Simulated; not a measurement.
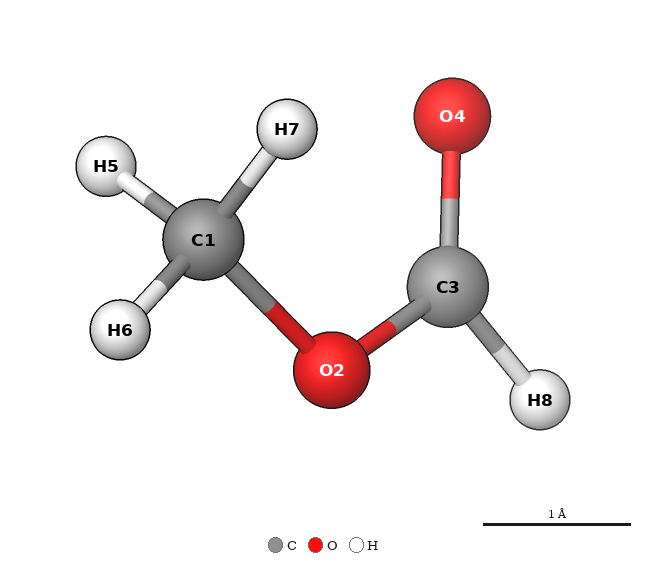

The view is orthographic, and the bar gives the scale. Computed geometry: PBE0-D4/def2-TZVP optimisation. No frequency run is at hand to confirm it as a minimum.

Reconstruct the coordinates (Å) as seen: x to the right, y up, z towards the viewer, origin at the mean of the atomic positions.

```xyz
8
C2H4O2
C   -0.74   0.10   0.71
O    0.14  -0.79   0.02
C    0.93  -0.22  -0.88
O    0.97   0.95  -1.15
H   -1.40   0.60   0.00
H   -1.30  -0.51   1.40
H   -0.16   0.86   1.25
H    1.56  -0.99  -1.35
```

Run time: a run of the PBE0-D4/def2-TZVP relaxation behind this (8 atoms in its input) needed 9 s on 4 threads of Arm Neoverse V1. The host was shared with other jobs. The program was a development build.
